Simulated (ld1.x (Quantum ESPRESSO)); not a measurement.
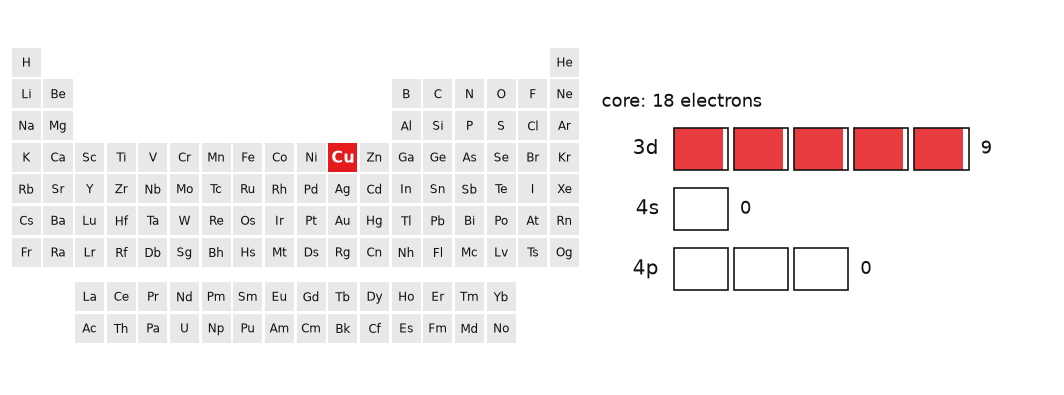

*Left, the place of copper in the periodic table; right, the valence shells of the reference configuration: a box for each of the 2l + 1 orbitals, shaded by the share of the shell that is filled, with the electron count at the right.*

## Cu: pseudopotential generation (part 1 of 2)

- system: copper (Cu, Z = 29), core [Ar], reference valence 3d9 4s0 4p0 (an ion of charge +2), valence charge 11.
- method: TM potential, PBEsol, scalar-relativistic, made with ld1.x (Quantum ESPRESSO) 7.5

**Input file**
```
 &input
   title='Cu', zed=29., rel=1, dft='PBESOL', iswitch=3,
   config='[Ar] 3d9 4s0 4p0',
   nld=3, rlderiv=1.90, eminld=-4.0, emaxld=5.0, deld=0.02
 /
 &inputp
   pseudotype=2, tm=.true., lloc=0,
   nlcc=.false.,
   file_pseudopw='Cu.UPF', file_wfcaegen='ae.wfc', file_wfcncgen='nc.wfc', file_beta='beta', file_chi='chi'
 /
3
4P  2  1   0.00   0.00  1.75  1.75  0.0
3D  3  2   9.00   0.00  1.50  1.50  0.0
4S  1  0   0.00   0.00  1.50  1.50  0.0
 &test
   configts(1)='3d9 4s0 4p0'
 /
```

**Input of the test run**
```
 &input
   title='Cu', zed=29., rel=1, dft='PBESOL', iswitch=2,
   config='[Ar] 3d9 4s0 4p0'
 /
 &test
   file_pseudo='Cu.UPF', nconf=8,
   configts(1)='3d9 4s0 4p0',
   configts(2)='3d10 4s1 4p0',
   configts(3)='3d10 4s0 4p0',
   configts(4)='3d8 4s0 4p0',
   configts(5)='3d9 4s1 4p0',
   configts(6)='3d9 4s1 4p1',
   configts(7)='3d9 4s2 4p0',
   configts(8)='3d7 4s0 4p0'
 /
```

Run as:
```bash
ld1.x < Cu.in > Cu.out
```

**The program's output**
```
     Program LD1 v.7.5
     --------------------------- All-electron run ----------------------------

     Cu
     scalar relativistic calculation

     atomic number is 29.00
     dft =PBESOL   lsd =0 sic =0 latt =0  beta=0.20 tr2=1.0E-14
     Exchange-correlation= PBESOL
                           (   1   4  10   8   0   0   0)
     mesh =1199 r(mesh) = 100.25372 a.u. xmin = -7.00 dx = 0.01250
     1 Ry =  13.60569312 eV, c = 137.03599908

     n l     nl                  e(Ry)          e(Ha)          e(eV)
     1 0     1S 1( 2.00)      -651.8291      -325.9145     -8868.5867
     2 0     2S 1( 2.00)       -79.9018       -39.9509     -1087.1188
     2 1     2P 1( 6.00)       -69.2416       -34.6208      -942.0805
     3 0     3S 1( 2.00)       -10.2856        -5.1428      -139.9430
     3 1     3P 1( 6.00)        -7.1613        -3.5807       -97.4346
     3 2     3D 1( 9.00)        -2.1759        -1.0880       -29.6047
     4 0     4S 1( 0.00)        -1.6277        -0.8139       -22.1463
     4 1     4P 1( 0.00)        -1.1117        -0.5558       -15.1249

     final scf error:  7.0E-15 reached in  32 iterations

     Etot =   -3304.820424 Ry,   -1652.410212 Ha,  -44964.372515 eV

     Ekin =    3353.747721 Ry,    1676.873860 Ha,   45630.062298 eV
     Encl =   -7911.047324 Ry,   -3955.523662 Ha, -107635.282168 eV
     Eh   =    1383.468551 Ry,     691.734275 Ha,   18823.048546 eV
     Exc  =    -130.989371 Ry,     -65.494686 Ha,   -1782.201191 eV

     normalization and overlap integrals

     s(1S/1S) =  1.000000  <r> =   0.0522  <r2> =    0.0037  r(max) =   0.0341
     s(2S/2S) =  1.000000  <r> =   0.2354  <r2> =    0.0654  r(max) =   0.1960
     s(2P/2P) =  1.000000  <r> =   0.2065  <r2> =    0.0523  r(max) =   0.1585
     s(3S/3S) =  1.000000  <r> =   0.7106  <r2> =    0.5837  r(max) =   0.6112
     s(3P/3P) =  1.000000  <r> =   0.7455  <r2> =    0.6566  r(max) =   0.6189
     s(3D/3D) =  1.000000  <r> =   0.9212  <r2> =    1.1126  r(max) =   0.5961
     s(4S/4S) =  1.000000  <r> =   2.2758  <r2> =    5.8967  r(max) =   1.9546
     s(4P/4P) =  1.000000  <r> =   2.7664  <r2> =    8.7547  r(max) =   2.3577

     ------------------------ End of All-electron run ------------------------

     --------------------- Generating NC pseudopotential ---------------------

      Generating local pot.: lloc=0, matching radius rcloc =   1.5000

      Wfc   4P  rcut= 1.747  Using Troullier-Martins method

      Wfc   3D  rcut= 1.503  Using Troullier-Martins method

     ------------------- End of pseudopotential generation -------------------

     --------------------------- All-electron run ----------------------------

     Cu
     scalar relativistic calculation

     atomic number is 29.00
     dft =PBESOL   lsd =0 sic =0 latt =0  beta=0.20 tr2=1.0E-14
     Exchange-correlation= PBESOL
                           (   1   4  10   8   0   0   0)
     mesh =1199 r(mesh) = 100.25372 a.u. xmin = -7.00 dx = 0.01250
     1 Ry =  13.60569312 eV, c = 137.03599908

     n l     nl                  e(Ry)          e(Ha)          e(eV)
     1 0     1S 1( 2.00)      -651.8291      -325.9145     -8868.5867
     2 0     2S 1( 2.00)       -79.9018       -39.9509     -1087.1188
     2 1     2P 1( 6.00)       -69.2416       -34.6208      -942.0805
     3 0     3S 1( 2.00)       -10.2856        -5.1428      -139.9430
     3 1     3P 1( 6.00)        -7.1613        -3.5807       -97.4346
     3 2     3D 1( 9.00)        -2.1759        -1.0880       -29.6047
     4 0     4S 1( 0.00)        -1.6277        -0.8139       -22.1463
     4 1     4P 1( 0.00)        -1.1117        -0.5558       -15.1249

     final scf error:  7.0E-15 reached in  32 iterations

     Etot =   -3304.820424 Ry,   -1652.410212 Ha,  -44964.372515 eV

     Ekin =    3353.747721 Ry,    1676.873860 Ha,   45630.062298 eV
     Encl =   -7911.047324 Ry,   -3955.523662 Ha, -107635.282168 eV
     Eh   =    1383.468551 Ry,     691.734275 Ha,   18823.048546 eV
     Exc  =    -130.989371 Ry,     -65.494686 Ha,   -1782.201191 eV

     normalization and overlap integrals

     s(1S/1S) =  1.000000  <r> =   0.0522  <r2> =    0.0037  r(max) =   0.0341
     s(2S/2S) =  1.000000  <r> =   0.2354  <r2> =    0.0654  r(max) =   0.1960
     s(2P/2P) =  1.000000  <r> =   0.2065  <r2> =    0.0523  r(max) =   0.1585
     s(3S/3S) =  1.000000  <r> =   0.7106  <r2> =    0.5837  r(max) =   0.6112
     s(3P/3P) =  1.000000  <r> =   0.7455  <r2> =    0.6566  r(max) =   0.6189
     s(3D/3D) =  1.000000  <r> =   0.9212  <r2> =    1.1126  r(max) =   0.5961
     s(4S/4S) =  1.000000  <r> =   2.2758  <r2> =    5.8967  r(max) =   1.9546
     s(4P/4P) =  1.000000  <r> =   2.7664  <r2> =    8.7547  r(max) =   2.3577

     ------------------------ End of All-electron run ------------------------

     Computing logarithmic derivative in   1.89454
     Computing logarithmic derivative in   1.89454
     Computing the partial wave expansion
       no projector for channel:   0
     R is outside the sphere for l=    1 j= 0.00
     R is outside the sphere for l=    2 j= 0.00

     ---------------------- Testing the pseudopotential ----------------------

     Cu
     scalar relativistic calculation

     atomic number is 29.00   valence charge is 11.00
     dft =PBESOL   lsd =0 sic =0 latt =0  beta=0.20 tr2=1.0E-14
     mesh =1199 r(mesh) = 100.25372 xmin = -7.00 dx = 0.01250

     n l     nl             e AE (Ry)        e PS (Ry)    De AE-PS (Ry)
     3 2     3D   1( 9.00)       -2.17590       -2.17591        0.00000
     1 0     4S   1( 0.00)       -1.62772       -1.62772       -0.00000
     2 1     4P   1( 0.00)       -1.11166       -1.11166       -0.00001

     eps = 2.5E-15  iter =  5

     Etot =   -3304.820424 Ry,   -1652.410212 Ha,  -44964.372515 eV
     Etotps =   -92.529360 Ry,     -46.264680 Ha,   -1258.926081 eV

     Ekin =     130.350185 Ry,      65.175092 Ha,    1773.504612 eV
     Encl =    -142.831232 Ry,     -71.415616 Ha,   -1943.317907 eV
     Ehrt =      77.141129 Ry,      38.570565 Ha,    1049.558529 eV
     Ecxc =     -13.794718 Ry,      -6.897359 Ha,    -187.686699 eV
     Epseu=    -143.394724 Ry,     -71.697362 Ha,   -1950.984616 eV

     ---------------------- End of pseudopotential test ----------------------
```

**Output of the test run (extracts)**
```
     ---------------------- Testing the pseudopotential ----------------------

     Cu
     scalar relativistic calculation

     atomic number is 29.00   valence charge is 11.00
     dft =PBESOL   lsd =0 sic =0 latt =0  beta=0.20 tr2=1.0E-14
     mesh =1199 r(mesh) = 100.25372 xmin = -7.00 dx = 0.01250

     n l     nl             e AE (Ry)        e PS (Ry)    De AE-PS (Ry)
     3 2     3D   1( 9.00)       -2.17590       -2.17591        0.00000
     1 0     4S   1( 0.00)       -1.62772       -1.62772       -0.00000
     2 1     4P   1( 0.00)       -1.11166       -1.11166       -0.00001

     eps = 8.7E-15  iter =  4

     Etot =   -3304.820424 Ry,   -1652.410212 Ha,  -44964.372515 eV
     Etotps =   -92.529360 Ry,     -46.264680 Ha,   -1258.926071 eV

     Ekin =     130.350184 Ry,      65.175092 Ha,    1773.504599 eV
     Encl =    -142.831231 Ry,     -71.415616 Ha,   -1943.317901 eV
     Ehrt =      77.141128 Ry,      38.570564 Ha,    1049.558517 eV
     Ecxc =     -13.794718 Ry,      -6.897359 Ha,    -187.686697 eV
     Epseu=    -143.394722 Ry,     -71.697361 Ha,   -1950.984590 eV

     ---------------------- End of pseudopotential test ----------------------

     ---------------------- Testing the pseudopotential ----------------------

     Cu
     scalar relativistic calculation

     atomic number is 29.00   valence charge is 11.00
     dft =PBESOL   lsd =0 sic =0 latt =0  beta=0.20 tr2=1.0E-14
     mesh =1199 r(mesh) = 100.25372 xmin = -7.00 dx = 0.01250

     n l     nl             e AE (Ry)        e PS (Ry)    De AE-PS (Ry)
     3 2     3D   1(10.00)       -0.37181       -0.35729       -0.01452  !
     1 0     4S   1( 1.00)       -0.33866       -0.34728        0.00862  !
     2 1     4P   1( 0.00)       -0.04672       -0.04909        0.00237

     eps = 6.9E-12  iter =201

     Etot =   -3306.982469 Ry,   -1653.491235 Ha,  -44993.788637 eV
     Etotps =   -94.686671 Ry,     -47.343335 Ha,   -1288.277787 eV
     dEtot_ae =      -2.162045 Ry
     dEtot_ps =      -2.157311 Ry,   Delta E=      -0.004734 Ry

     Ekin =     132.875384 Ry,      66.437692 Ha,    1807.861692 eV
     Encl =    -162.208817 Ry,     -81.104408 Ha,   -2206.963379 eV
     Ehrt =      95.372953 Ry,      47.686476 Ha,    1297.615124 eV
     Ecxc =     -15.082305 Ry,      -7.541153 Ha,    -205.205220 eV
     Epseu=    -145.643885 Ry,     -72.821942 Ha,   -1981.586004 eV

     ---------------------- End of pseudopotential test ----------------------

     ---------------------- Testing the pseudopotential ----------------------

     Cu
     scalar relativistic calculation

     atomic number is 29.00   valence charge is 11.00
     dft =PBESOL   lsd =0 sic =0 latt =0  beta=0.20 tr2=1.0E-14
     mesh =1199 r(mesh) = 100.25372 xmin = -7.00 dx = 0.01250

     n l     nl             e AE (Ry)        e PS (Ry)    De AE-PS (Ry)
     3 2     3D   1(10.00)       -1.00265       -0.98015       -0.02250  !
     1 0     4S   1( 0.00)       -0.86543       -0.87567        0.01024  !
     2 1     4P   1( 0.00)       -0.46986       -0.47678        0.00693  !

     eps = 1.7E-15  iter = 10

     Etot =   -3306.386894 Ry,   -1653.193447 Ha,  -44985.685430 eV
     Etotps =   -94.081055 Ry,     -47.040527 Ha,   -1280.037959 eV
     dEtot_ae =      -1.566470 Ry
     dEtot_ps =      -1.551695 Ry,   Delta E=      -0.014775 Ry

     Ekin =     134.420675 Ry,      67.210338 Ha,    1828.886453 eV
     Encl =    -154.751287 Ry,     -77.375643 Ha,   -2105.498516 eV
     Ehrt =      88.792753 Ry,      44.396376 Ha,    1208.086946 eV
     Ecxc =     -14.799998 Ry,      -7.399999 Ha,    -201.364228 eV
     Epseu=    -147.743198 Ry,     -73.871599 Ha,   -2010.148614 eV

     ---------------------- End of pseudopotential test ----------------------

     ---------------------- Testing the pseudopotential ----------------------

     Cu
     scalar relativistic calculation

     atomic number is 29.00   valence charge is 11.00
     dft =PBESOL   lsd =0 sic =0 latt =0  beta=0.20 tr2=1.0E-14
     mesh =1199 r(mesh) = 100.25372 xmin = -7.00 dx = 0.01250

     n l     nl             e AE (Ry)        e PS (Ry)    De AE-PS (Ry)
     3 2     3D   1( 8.00)       -3.59268       -3.65027        0.05759  !
     1 0     4S   1( 0.00)       -2.51736       -2.52009        0.00274
     2 1     4P   1( 0.00)       -1.89446       -1.88560       -0.00886  !

     eps = 4.1E-15  iter = 10

     Etot =   -3301.954541 Ry,   -1650.977271 Ha,  -44925.380194 eV
     Etotps =   -89.636380 Ry,     -44.818190 Ha,   -1219.565082 eV
     dEtot_ae =       2.865883 Ry
     dEtot_ps =       2.892979 Ry,   Delta E=      -0.027097 Ry

     Ekin =     123.275775 Ry,      61.637888 Ha,    1677.252369 eV
     Encl =    -129.226318 Ry,     -64.613159 Ha,   -1758.213621 eV
     Ehrt =      64.211441 Ry,      32.105721 Ha,     873.641163 eV
     Ecxc =     -12.464222 Ry,      -6.232111 Ha,    -169.584377 eV
     Epseu=    -135.433057 Ry,     -67.716529 Ha,   -1842.660618 eV

     ---------------------- End of pseudopotential test ----------------------

     ---------------------- Testing the pseudopotential ----------------------

     Cu
     scalar relativistic calculation

     atomic number is 29.00   valence charge is 11.00
     dft =PBESOL   lsd =0 sic =0 latt =0  beta=0.20 tr2=1.0E-14
     mesh =1199 r(mesh) = 100.25372 xmin = -7.00 dx = 0.01250

     n l     nl             e AE (Ry)        e PS (Ry)    De AE-PS (Ry)
     3 2     3D   1( 9.00)       -1.38821       -1.39273        0.00452
     1 0     4S   1( 1.00)       -0.99845       -1.00284        0.00439
     2 1     4P   1( 0.00)       -0.56024       -0.56256        0.00232

     eps = 6.7E-13  iter =201

     Etot =   -3306.129453 Ry,   -1653.064727 Ha,  -44982.182763 eV
     Etotps =   -93.841505 Ry,     -46.920753 Ha,   -1276.778721 eV
     dEtot_ae =      -1.309029 Ry
     dEtot_ps =      -1.312146 Ry,   Delta E=       0.003117 Ry

     Ekin =     129.047694 Ry,      64.523847 Ha,    1755.783329 eV
     Encl =    -151.883617 Ry,     -75.941809 Ha,   -2066.481887 eV
     Ehrt =      84.627777 Ry,      42.313888 Ha,    1151.419561 eV
     Ecxc =     -14.189704 Ry,      -7.094852 Ha,    -193.060757 eV
     Epseu=    -141.443655 Ry,     -70.721828 Ha,   -1924.438966 eV

     ---------------------- End of pseudopotential test ----------------------
```

(Continued in part 2.) Outcome of the run: generated, with a ghost state.

Cost: the calculation behind this took 2.5 s on one thread (processor not recorded).
